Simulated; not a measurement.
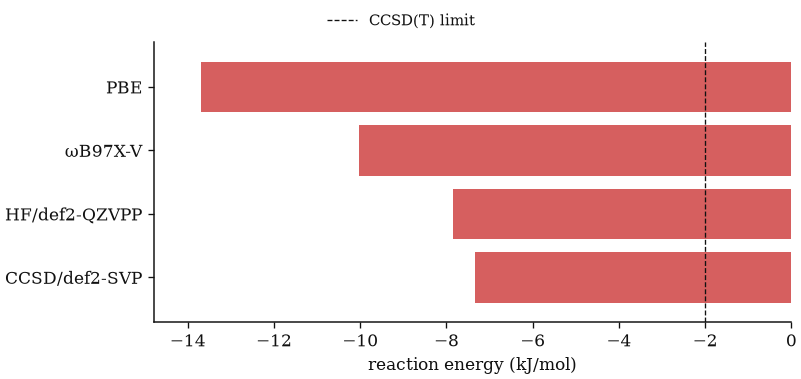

Electronic reaction energy of AlBH₃SOCl (SB[O][AlH][Cl]) + HF (F) → BH₂SF (FBS) + AlH₂OCl ([OH][AlH][Cl]) (SMILES in brackets) at several levels (functionals in def2-TZVPP unless a basis is named), isolated molecules at PBE0-D4 triple-zeta geometries, minima by their frequencies, no zero-point or thermal terms. The line is frozen-core CCSD(T) at the basis limit (MP2 extrapolated from triple and quadruple zeta, plus CCSD(T) less MP2 in a smaller set). No dispersion term is added to PBE. The distance of CCSD/def2-SVP to the limit includes basis error.

Question: What range do the values span, the line included?

Answer: From −13.7 kJ/mol (PBE) to −2.0 kJ/mol (CCSD(T) limit).

Question: Give the values.

Answer:
```
        level  kJ/mol  less CCSD(T) limit
          PBE   −13.7               −11.7
      ωB97X-V   −10.0                −8.0
HF/def2-QZVPP    −7.8                −5.8
CCSD/def2-SVP    −7.3                −5.3
CCSD(T) limit    −2.0                 0.0
```

Known limits of this run: one conformer of each flexible molecule.
